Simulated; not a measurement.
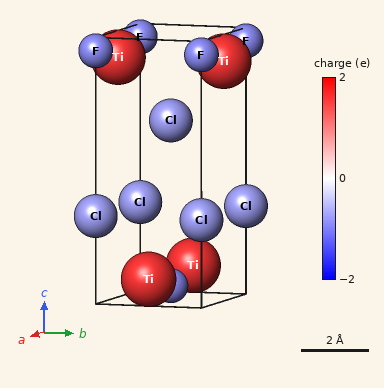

Shown here is a spheres-only view of the crystal, taken slightly off an axis. Thin lines show the simulation cell, with boundary atoms drawn in all their periodic places. The atoms of this TiClF cell are coloured by their Bader charge.

The numbers come from DFT, PAW plane waves, r2SCAN, using E_cut = 500 eV, k-point mesh 5×6×3, Gaussian smearing of 0.041 eV, collinear spins. The state is antiferromagnetic.

**Describe the charge distribution among the elements.**

Most positive: Ti; most negative: F. Charges: about Ti +1.6 e; Cl -0.7 e; F -0.9 e.

The structure is a generated cell, made by putting these elements into a known structure type (the compound may or may not exist in this form); no relaxation was done. The program was used for an electronic-structure calculation on it.

At this level of theory the cell isn't at rest (compressed, at 8 GPa and forces up to 3.0 eV/Å), so its distances can differ from those at equilibrium, the more so the softer the solid, and its magnetic state may change on relaxation.

Cost: the run behind this (6 atoms in its input) took 2.7 min (wall time) on one thread (processor not recorded). The program was a development build.
